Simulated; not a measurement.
**Single-point calculation, with input and output: LaSb**

System: LaSb (4 atoms in the cell).
Method: DFT, PBEsol, all-electron LAPW, scalar-relativistic, no spin polarisation.

It belongs to a series of runs on one base structure; here: bulk in the slab's orientation, LAPW. Figures and captions count atoms from 1; the log counts them from 0 in places.

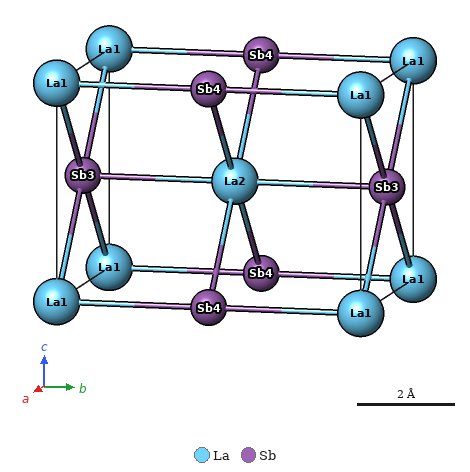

Figure 1. The input geometry (ball-and-stick view of the cell of the calculation, seen slightly off an axis; atoms are numbered from 1 in the order of the input). An atom can appear more than once, as a periodic image. Near neighbours in the periodic cell (some may lie outside the picture): La has 6 Sb at 3.23 Å; Sb has 6 La at 3.23 Å.

## Results in brief

- outcome: converged
- space group (tolerance 0.01 Å): Fm-3m (225)
- electrons in bands (core shells apart): 104
- free energy: −814627.4774 eV
- Fermi energy: 12.593 eV
- pressure: −0.01 GPa
- largest force (length of the vector): under 0.001 eV/Å
- hardware: 2 threads of Intel Xeon (Granite Rapids), 32 GiB of memory available, shared host
- wall time: 10 s (CPU time 20 s)
- peak memory: 0.55 GiB

## Input
```yaml
crystal:
  lattice:
    - [-3.2263187266, 3.2263187266, 0.0]
    - [0.0, 0.0, 6.4526374533]
    - [3.2263187266, 3.2263187266, 0.0]
  atoms:
    - { symbol: La, position: [0.0, 0.0, 0.0] }
    - { symbol: La, position: [0.5, 0.5, 0.5] }
    - { symbol: Sb, position: [0.5, 0.0, 0.5] }
    - { symbol: Sb, position: [0.0, 0.5, 0.0] }
kpoints:
  mp_grid: { grid: [7, 5, 7] }
scf:
  occupations: { method: fermi_dirac, width: 0.1 }
hamiltonian:
  xc: pbesol
  pseudopotentials: { kind: all_electron, lapw: { basis_error: 0.001 } }
output:
  forces: true
  stress: true
  eigenvalues: true
```

Launch command:
```bash
dft run input.yaml --threads 2 --pin off --max-ram 4096MiB --backend cpu --events-out ev --progress --plain --runs-dir out
```

## What the program printed
```
LAPW: plane waves up to 6.579 Å⁻¹, error target 1.0e-3 eV per atom; small_component_spin mean_spin; Sb in spheres of 1.645 Å, 23 of its electrons in bands, Dirac shells []; La in spheres of 1.582 Å, 29 of its electrons in bands, Dirac shells [] (how accurate: hamiltonian.pseudopotentials.lapw.basis_error, Limitations)
Engine: dft, x86_64-unknown-linux-gnu
Pseudopotentials: kind: all_electron
Pseudopotential: La, LAPW, valence charge 29, lapw/all_electron/scalar/gaussian/La, Koelling and Harmon's equation, gaussian nucleus
Pseudopotential: Sb, LAPW, valence charge 23, lapw/all_electron/scalar/gaussian/Sb, Koelling and Harmon's equation, gaussian nucleus
Functional definition: PBEsol
  exchange = pbesol_x
  correlation = pbesol_c
Crystal: 4 atoms, lattice volume = 134.333 Å³
Basis set: ecut = 164.9298020598353 eV, 657 PW (Γ), exchange–correlation at level 2
Bands: 63, of which v1, the nominal top of the filled ones, is band 52 counted from 1 (51 counted from 0)
Symmetry: 32 space group operations
Space group: Fm-3m (ITA 225), of the structure as read, at distance tolerance 5.1e-5 Å
k-points: 30 of 245
Non-local potential: La, projectors of the file, none
Non-local potential: Sb, projectors of the file, none
Initial density: superposition of atomic densities (chi_scale 0.1, normalization cell, long waves kept (reshape's long-wave potential 0.00 eV rms))
Initial wavefunctions: plane waves of lowest kinetic energy (no species holds an atomic orbital)
Functional: x = pbesol(κ = 0.804, μ = 0.12345679012345678), c = pbesol(β = 0.046)
iter 1 solved again at ethr=5.66e-4 eV; its pass at ethr=1.00e-1 eV (dr2=5.89e-1 eV) is discarded
SCF iter   1: F=—  HF=-814627.581462 eV  |F-HF|=—  |Δ(HF+E_count)|=         —  Δρ=1.47e-2  dr2=5.88e-1  ethr=5.66e-4  ⟨swp⟩=2.1  Hψ=11924  notcnv=0
preconditioner: auto → Kerker (q_TF=auto, 2.614 Å⁻¹)  [metal: Δε(μ)=0.202 eV  Ē_g=10.731 eV  σ=0.100 eV  W_gap=0.46  n_scr=36 (ndim 8)  ℏωp=17.0 eV  f_vac=0.000  D(μ)=0.51/eV (n_scr^D=0)]
SCF iter   2: F=—  HF=-814627.537721 eV  |F-HF|=—  |Δ(HF+E_count)|=   4.37e-2  Δρ=1.15e-2  dr2=4.06e-1  ethr=5.66e-4  ⟨swp⟩=2.0  Hψ=6141  notcnv=0
iter 3 solved again at ethr=1.57e-5 eV; its pass at ethr=3.90e-4 eV (dr2=1.64e-2 eV) is discarded
SCF iter   3: F=—  HF=-814627.495761 eV  |F-HF|=—  |Δ(HF+E_count)|=   4.20e-2  Δρ=2.70e-3  dr2=1.63e-2  ethr=1.57e-5  ⟨swp⟩=2.1  Hψ=10058  notcnv=0
SCF iter   4: F=—  HF=-814627.478051 eV  |F-HF|=—  |Δ(HF+E_count)|=   1.77e-2  Δρ=3.00e-3  dr2=3.28e-2  ethr=1.57e-5  ⟨swp⟩=3.0  Hψ=6284  notcnv=0
SCF iter   5: F=—  HF=-814627.477923 eV  |F-HF|=—  |Δ(HF+E_count)|=         —  Δρ=6.96e-4  dr2=1.44e-3  ethr=1.57e-5  ⟨swp⟩=2.0  Hψ=6124  notcnv=0
the basis was enlarged: its passes take 214.7 KiB over the memory plan, 2 of 2 planned eigensolver slots
SCF iter   6: F=—  HF=-814627.477391 eV  |F-HF|=—  |Δ(HF+E_count)|=   5.32e-4  Δρ=4.08e-4  dr2=3.02e-4  ethr=1.38e-6  ⟨swp⟩=2.0  Hψ=6143  notcnv=0
SCF iter   7: F=—  HF=-814627.477437 eV  |F-HF|=—  |Δ(HF+E_count)|=   4.64e-5  Δρ=1.23e-4  dr2=2.15e-5  ethr=2.90e-7  ⟨swp⟩=2.2  Hψ=6151  notcnv=0
SCF iter   8: F=—  HF=-814627.477442 eV  |F-HF|=—  |Δ(HF+E_count)|=   5.39e-6  Δρ=1.96e-5  dr2=9.07e-7  ethr=2.07e-8  ⟨swp⟩=2.9  Hψ=6190  notcnv=0
SCF iter   9: F=-814627.477442 eV  HF=-814627.477442 eV  |F-HF|=5.70e-9  |Δ(HF+E_count)|=   3.51e-7  Δρ=6.90e-6  dr2=9.55e-8  ethr=8.72e-10  ⟨swp⟩=3.0  Hψ=6264  notcnv=0
SCF 1 converged in 9 iterations: F = -814627.477442 eV  dr2 = 9.55e-8
```

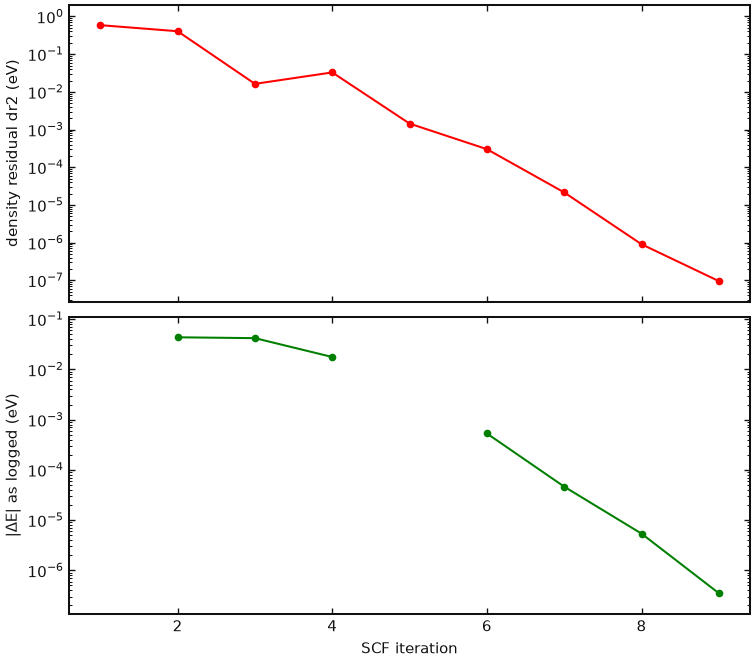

Figure 2. Convergence of the self-consistent field: density residual dr2 and size of the energy change against the SCF iteration. The residual comes down, with one marked jump up, by a factor of about 2, at step 4.

```
SCF converged after 9 iterations
Free energy (F): -814627.477442 eV
Harris-Foulkes:  -814627.477442 eV  (|F-HF|=5.70e-9)
Internal energy: -814627.455181 eV  (E = F + TS)
E sigma→0 (E₀):  -814627.466312 eV
Entropy (-TS):   -0.022261 eV (-5.565 meV/atom)
Fermi energy:    12.592834 eV
--- Per-component energies (eV) ---
  E_band       = -6617.743524
  E_kinetic    = 864985.937180
  E_xc         = -20055.494607
  E_electrostatic = -1659557.897753  (all electrons and nuclei)
  E_smearing   = -0.022261  (= −TS)
  E_closure    = 0.000000  (closes the sum)
  E_atoms      = -814602.714225  (free atoms, spherical and without spin; not in F)
  Σ components = -814627.477442   (vs F -814627.477442, Δ=0.00e0)
  Basis errors (estimates in eV, not in F): energy 3.7e-4 per atom: plane waves 3.2e-4 (1.8e-4 summed), levels above the bands 9.5e-12, relativity 6.1e-9, radial functions 4.4e-5, core shells 9.0e-11; eigenvalues (radial functions only) 1.3e-6; not estimated: angular momenta, meshes, grids; target (lapw.basis_error) 1.0e-3; muffin-tin radii Sb 1.645 Å, La 1.582 Å
--- Forces (eV/Å), atoms counted from 1 ---
  atom   1  La    -0.00000000     0.00000000     0.00000000
  atom   2  La    -0.00000000     0.00000000     0.00000000
  atom   3  Sb    -0.00000000    -0.00000000     0.00000000
  atom   4  Sb     0.00000000    -0.00000000     0.00000000
  max |Σ_I F_I| component: 3.35e-30 eV/Å
--- Stress (GPa, compression-positive) ---
        0.022188       0.000000      -0.000000
        0.000000       0.022188       0.000000
       -0.000000       0.000000      -0.072811
  P = ⅓ Tr σ = -0.0095 GPa (-0.095 kbar)
--- Band table (eV; the first three rows and the last of 30) ---
  k-point 0: bands = ["-246.3217", "-246.3217", "-180.0085", "-180.0085", "-180.0071", "-180.0071", "-180.0071", "-180.0071", "-130.0626", "-130.0626", "-84.1615", "-84.1615", "-84.1614", "-84.1614", "-84.1605", "-84.1605", "-84.1395", "-84.1395", "-84.1383", "-84.1383", "-83.0892", "-83.0892", "-83.0875", "-83.0875", "-83.0875", "-83.0875", "-19.8437", "-19.8218", "-15.0360", "-15.0341", "-15.0326", "-15.0267", "-15.0054", "-15.0054", "-15.0050", "-15.0040", "-15.0020", "-15.0020", "-3.7196", "-3.5575", "-3.5575", "-3.4515", "-3.4503", "-3.4503", "3.5625", "4.1436", "11.0859", "12.2616", "12.3206", "12.3206", "12.7955", "12.7972", "12.7972", "13.8377", "13.8377", "13.8392", "14.5573", "14.5835", "14.5848", "14.7431", "14.7727", "14.8231", "14.8231"]
  k-point 1: bands = ["-246.3217", "-246.3217", "-180.0085", "-180.0085", "-180.0071", "-180.0071", "-180.0071", "-180.0071", "-130.0626", "-130.0626", "-84.1615", "-84.1614", "-84.1614", "-84.1614", "-84.1605", "-84.1605", "-84.1395", "-84.1395", "-84.1383", "-84.1383", "-83.0892", "-83.0892", "-83.0875", "-83.0875", "-83.0875", "-83.0875", "-19.8411", "-19.8214", "-15.0360", "-15.0346", "-15.0332", "-15.0277", "-15.0053", "-15.0052", "-15.0046", "-15.0037", "-15.0023", "-15.0021", "-3.7038", "-3.5911", "-3.5434", "-3.4967", "-3.4620", "-3.4466", "3.7139", "4.2517", "11.0821", "11.4213", "11.9945", "12.0265", "12.2731", "12.5074", "12.9905", "13.8880", "13.9167", "14.1327", "14.6694", "14.6885", "14.7273", "14.7533", "14.7686", "14.8161", "14.8284"]
  k-point 2: bands = ["-246.3217", "-246.3217", "-180.0085", "-180.0085", "-180.0071", "-180.0071", "-180.0071", "-180.0071", "-130.0626", "-130.0626", "-84.1614", "-84.1614", "-84.1614", "-84.1614", "-84.1605", "-84.1605", "-84.1395", "-84.1395", "-84.1383", "-84.1383", "-83.0892", "-83.0892", "-83.0875", "-83.0875", "-83.0875", "-83.0875", "-19.8346", "-19.8210", "-15.0359", "-15.0356", "-15.0346", "-15.0301", "-15.0051", "-15.0047", "-15.0036", "-15.0030", "-15.0030", "-15.0026", "-3.6624", "-3.6607", "-3.6001", "-3.5086", "-3.4930", "-3.4412", "4.0929", "4.4948", "10.4901", "10.8765", "11.1028", "11.4405", "11.5478", "11.9653", "13.8051", "14.0673", "14.1289", "14.5495", "14.6763", "14.6819", "14.7298", "14.8008", "14.8348", "14.8458", "14.8542"]
  k-point 29: bands = ["-246.3217", "-246.3217", "-180.0085", "-180.0085", "-180.0071", "-180.0071", "-180.0071", "-180.0071", "-130.0626", "-130.0626", "-84.1614", "-84.1614", "-84.1614", "-84.1614", "-84.1605", "-84.1605", "-84.1395", "-84.1395", "-84.1383", "-84.1383", "-83.0892", "-83.0892", "-83.0875", "-83.0875", "-83.0875", "-83.0875", "-19.8211", "-19.8208", "-15.0365", "-15.0365", "-15.0277", "-15.0275", "-15.0049", "-15.0048", "-15.0036", "-15.0035", "-15.0008", "-15.0008", "-3.6803", "-3.6556", "-3.6472", "-3.6066", "-3.5460", "-3.5374", "4.4604", "4.4694", "10.6166", "10.6404", "11.1231", "11.2183", "11.2940", "11.3493", "13.9887", "14.0010", "14.5330", "14.5363", "14.7629", "14.7807", "14.7864", "14.7994", "14.8493", "14.8511", "14.9196"]
```
